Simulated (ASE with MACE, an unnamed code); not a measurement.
**Amorphous La3B7O15 (100 atoms), the geometry as built**

Geometry: the geometry as built. Computed with the unnamed code: Kohn-Sham DFT, PBE, PAW (set soft_2), plane waves; cutoff 420 eV, Γ point, fermi-dirac smearing of 0.025 eV; density 4.37 g/cm³.

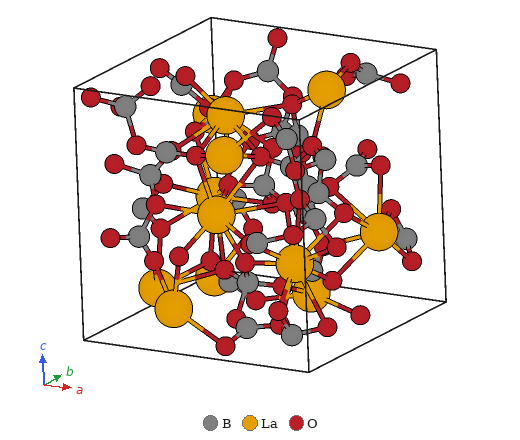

The structure (boron grey, lanthanum orange, oxygen red). Some periodic images of atoms are drawn too.

Cell vectors (Å):

```
10.364 0.000 0.000
0.000 10.364 0.000
0.000 0.000 10.364
```

Positions in Å, forces in eV/Å, q the Löwdin charge in e:

```csv
atom,x,y,z,q,fx,fy,fz
B1,9.485,2.316,5.532,0.56,0.768,1.237,0.996
B2,7.882,3.238,7.233,0.55,-0.883,0.288,0.241
B3,0.435,4.079,4.336,0.57,1.118,0.420,0.716
B4,7.681,5.520,5.488,0.58,0.512,-0.037,2.372
B5,5.148,5.565,5.458,0.55,1.040,0.054,0.630
B6,4.980,4.351,1.795,0.56,-0.705,-1.130,0.647
B7,10.010,2.374,8.024,0.58,0.183,-2.500,-0.302
B8,9.549,0.320,9.393,0.56,1.003,0.635,-1.916
B9,7.555,8.640,5.728,0.57,1.204,1.745,-0.203
B10,8.441,1.929,0.748,0.57,1.097,0.185,-1.016
B11,8.188,8.599,9.594,0.56,0.000,-1.747,0.081
B12,6.964,5.974,2.077,0.53,0.528,0.470,1.092
B13,1.501,1.350,9.413,0.55,-2.529,-0.181,-1.760
B14,4.581,9.698,4.194,0.60,-0.175,1.142,1.071
B15,3.402,8.973,8.985,0.58,-0.554,0.962,0.432
B16,1.413,9.421,3.346,0.56,0.914,-0.065,0.348
B17,5.758,7.536,3.953,0.60,1.687,1.049,-0.253
B18,1.516,2.989,6.143,0.59,1.301,-0.086,1.067
B19,2.151,7.353,7.433,0.53,-0.786,-1.189,0.405
B20,7.883,0.501,4.861,0.56,-0.334,0.416,-1.076
B21,8.713,10.243,2.416,0.57,0.628,-0.217,0.365
B22,6.519,5.984,7.573,0.55,0.319,-0.709,-1.515
B23,3.026,1.817,7.604,0.57,-0.805,0.433,0.467
B24,1.538,5.521,9.155,0.57,1.937,0.163,-0.370
B25,1.852,1.431,4.097,0.61,0.637,-0.031,0.574
B26,3.143,5.945,1.157,0.50,-0.976,1.030,1.908
B27,4.117,8.727,6.652,0.62,-0.298,0.957,0.596
B28,5.964,2.565,0.554,0.54,-0.003,-1.421,-1.631
La29,5.670,7.915,0.448,1.19,-0.020,-0.400,0.024
La30,4.189,4.457,8.526,1.24,0.627,-0.114,-0.556
La31,7.877,3.252,3.242,1.14,-0.562,0.569,-0.269
La32,9.208,7.453,3.538,1.19,-0.812,-0.272,0.778
La33,1.220,3.679,1.276,1.13,-0.176,-0.652,-0.013
La34,2.434,6.242,4.490,1.25,-0.344,-0.523,-0.390
La35,3.687,0.864,1.526,1.09,0.091,0.139,-1.147
La36,0.378,9.547,6.668,1.25,-0.619,0.569,-0.140
La37,6.342,0.794,8.183,1.23,1.048,-0.531,0.772
La38,0.924,8.390,0.376,1.22,0.070,-0.141,0.720
La39,8.495,5.111,9.936,1.19,0.030,-0.772,-0.435
La40,4.802,2.507,5.063,1.15,0.624,0.473,-0.125
O41,6.932,1.514,4.419,-0.50,0.148,-0.464,0.409
O42,3.275,7.686,6.507,-0.38,-0.206,0.103,-0.277
O43,4.937,3.463,0.544,-0.43,-1.197,0.620,0.118
O44,8.859,8.323,5.990,-0.46,-0.488,0.139,-0.494
O45,6.523,3.186,7.484,-0.54,0.929,-0.302,0.456
O46,1.367,0.091,4.350,-0.40,0.094,0.308,-1.022
O47,8.359,1.118,1.952,-0.38,-0.455,0.538,0.432
O48,9.530,9.290,1.865,-0.51,-0.098,-0.114,-0.580
O49,9.371,9.196,9.175,-0.41,-0.357,-0.506,0.461
O50,1.969,6.460,1.705,-0.56,-0.005,0.228,-0.899
O51,1.090,8.132,3.802,-0.48,-0.174,1.351,0.010
O52,7.190,10.052,5.960,-0.47,0.369,-1.336,-0.508
O53,8.274,9.906,3.674,-0.43,-0.873,-0.449,1.345
O54,4.460,9.556,5.609,-0.38,0.304,-0.780,0.439
O55,0.575,0.311,9.962,-0.43,-0.207,0.068,-0.586
O56,0.337,5.878,9.584,-0.50,-0.976,0.646,0.150
O57,1.333,4.218,5.422,-0.38,-1.044,0.352,-0.093
O58,2.478,3.092,7.233,-0.41,-0.018,-0.135,0.874
O59,2.297,2.048,5.302,-0.43,-0.919,-1.201,-1.302
O60,8.472,1.018,9.968,-0.43,-0.689,0.709,1.023
O61,8.829,5.512,4.807,-0.49,-0.500,0.041,-0.882
O62,2.088,2.102,2.940,-0.49,-0.373,-0.704,0.009
O63,6.961,9.046,9.211,-0.46,-0.161,0.281,-0.057
O64,8.323,3.094,5.977,-0.40,0.777,-0.516,-1.795
O65,5.425,3.493,2.895,-0.54,-0.251,0.173,-0.448
O66,4.076,4.652,5.598,-0.50,-0.171,0.268,-0.804
O67,7.230,3.001,0.720,-0.41,1.234,-0.850,0.264
O68,2.300,4.613,9.860,-0.41,0.153,-0.274,-0.064
O69,0.978,7.270,6.673,-0.52,0.663,1.021,0.059
O70,6.813,7.729,5.012,-0.40,-0.506,0.596,-0.225
O71,5.083,8.726,3.357,-0.43,-0.242,0.403,0.600
O72,3.863,6.679,0.271,-0.47,0.377,-0.837,-0.743
O73,4.193,0.598,3.810,-0.46,0.490,-1.615,-0.203
O74,8.883,3.260,8.205,-0.40,-0.519,0.544,0.545
O75,10.034,2.939,4.277,-0.39,0.055,0.468,0.089
O76,3.596,4.872,1.999,-0.43,0.957,-0.062,-0.692
O77,4.394,9.160,8.017,-0.39,0.401,-0.451,-1.706
O78,2.442,1.778,10.254,-0.48,1.685,1.120,2.331
O79,5.893,5.454,1.453,-0.39,-0.132,0.138,-0.174
O80,9.242,1.018,5.214,-0.43,-1.606,-2.317,0.265
O81,4.857,6.584,4.393,-0.40,-1.005,-0.336,0.170
O82,2.408,6.094,8.168,-0.39,-0.550,-0.151,-0.164
O83,7.750,5.802,6.922,-0.41,-0.892,0.382,-0.253
O84,6.750,7.232,2.710,-0.42,-0.099,-0.745,0.019
O85,6.445,5.795,8.896,-0.49,-0.734,0.352,1.321
O86,3.688,9.319,10.282,-0.49,-0.301,-0.146,-0.883
O87,5.299,6.076,6.881,-0.41,1.072,0.608,0.407
O88,6.463,5.029,5.066,-0.43,0.232,-0.961,-1.054
O89,0.227,2.417,6.600,-0.33,-0.166,0.752,-1.156
O90,8.211,5.446,1.971,-0.47,-0.120,0.690,0.500
O91,2.154,8.422,8.601,-0.41,0.586,0.137,-0.603
O92,4.373,1.850,7.622,-0.46,0.536,0.059,-0.452
O93,2.314,0.766,8.094,-0.48,-1.393,-0.047,0.054
O94,0.594,2.444,8.991,-0.44,1.164,0.963,0.897
O95,9.456,2.955,0.915,-0.50,0.286,0.114,0.461
O96,9.541,0.873,7.932,-0.47,-0.072,-0.271,1.137
O97,8.218,7.410,0.008,-0.52,0.151,1.501,-0.416
O98,0.692,4.913,3.317,-0.48,-0.724,0.264,-0.178
O99,2.003,9.671,2.147,-0.46,-0.509,-0.564,0.417
O100,5.758,1.271,0.136,-0.51,-0.720,-0.020,0.270
```

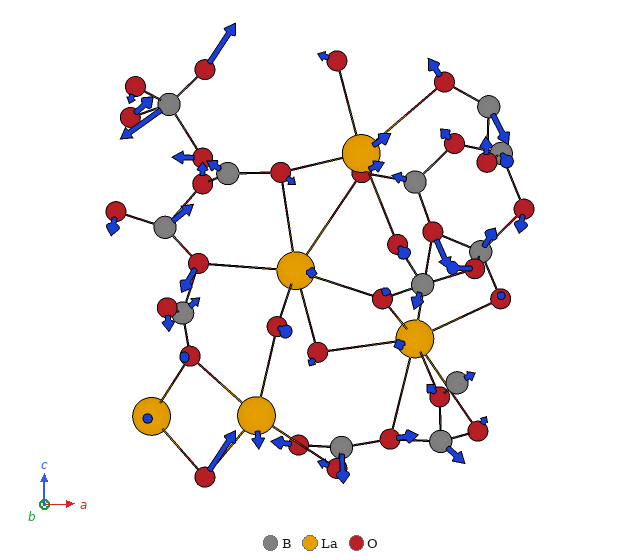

The forces as arrows, the longest 3.09 eV/Å. Drawn is a slice 4 Å thick, seen along the normal of the ac plane.

The quench rate of the machine-learned run, up to about 1556 K/ps, is many orders above laboratory rates. Only the Γ point is sampled, in a cell whose shortest periodic width is 10 Å. The Löwdin charges lack the electrons that the projection spills, 0.033 e an atom on average.

The r.m.s. force component is 0.784 eV/Å; the longest force, 3.09 eV/Å, acts on O78.

The run (unnamed code, SCF and DOS, PBE, La3B7O15, 100 atoms, k-mesh 1×1×1, cutoff 420 eV) took 40 s on 4 threads of Arm Neoverse N1, shared host.

[Logs are printed without paths, hosts, clocks, repeated set-up lines and the standing remarks that a program may print on its own settings, such as how far it seeks lower states.]

[Hosts, paths, dates, database ids (printed as entryN), source tags and the programs' standing remarks are cut or masked in the printed files.]
